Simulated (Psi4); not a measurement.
# GaH3 (SMILES [GaH3]) in Psi4

Wanted: the energy of GaH3.

Program for the calculation: Psi4 1.11.

**1. The molecule**

GaH3 has 4 atoms, charge 0, and is taken as a singlet. SMILES: `[GaH3]`. Geometry: relaxed at PBE0-D4/def2-TZVP.

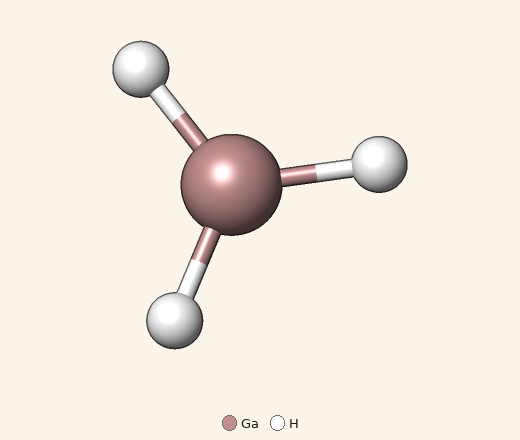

Viewed from a chosen angle; gallium pink, hydrogen white.

**2. The input as written**

Contents of gah3.dat:

```
memory 1.6 GB

molecule {
  0 1
  Ga     0.013400    -0.014900    -0.004600
  H      1.252400     0.343800     0.887700
  H     -0.552100    -1.477800    -0.009700
  H     -0.658400     1.088700    -0.893700
}

set globals {
  reference    rhf
  scf_type     pk
  freeze_core  true
  cc_type      conv
  qc_module    ccenergy
  relativistic zora
}

energy("remp2/aug-cc-pVDZ-DK")
```

The run is started by

```console
$ psi4 -n 1 gah3.dat gah3.out
```

gah3.out:

```text
Psi4 1.11 release

psi4.driver.p4util.exceptions.MissingMethodError: Method=remp2 is not available for any derivative level under conditions CC_TYPE=CONV, REFERENCE=RHF, FREEZE_CORE=TRUE, QC_MODULE=CCENERGY. See Or did you mean? ep2 mp2 omp2 oremp2

Printing out the relevant lines from the Psithon --> Python processed input file:
    core.set_global_option("SCF_TYPE", "pk")
    core.set_global_option("FREEZE_CORE", "true")
    core.set_global_option("CC_TYPE", "conv")
    core.set_global_option("QC_MODULE", "ccenergy")
    core.set_global_option("RELATIVISTIC", "zora")
--> energy("remp2/aug-cc-pVDZ-DK")

!----------------------------------------------------------------------------------!
!                                                                                  !
!  Method=remp2 is not available for any derivative level under conditions         !
!     CC_TYPE=CONV, REFERENCE=RHF, FREEZE_CORE=TRUE, QC_MODULE=CCENERGY. See       !
! Or did you !
!     mean? ep2 mp2 omp2 oremp2                                                    !
!                                                                                  !
!----------------------------------------------------------------------------------!

    Psi4 run time: 0:00:00.10
```

Wall time 0.88 s (1 thread of Intel Xeon 6975P-C (Granite Rapids), shared host); peak memory 0.13 GiB.

**3. What went wrong**

The program refused the input.

The log says `Method=remp2 is not available for any derivative level under conditions`. As typed, the program can't run this.
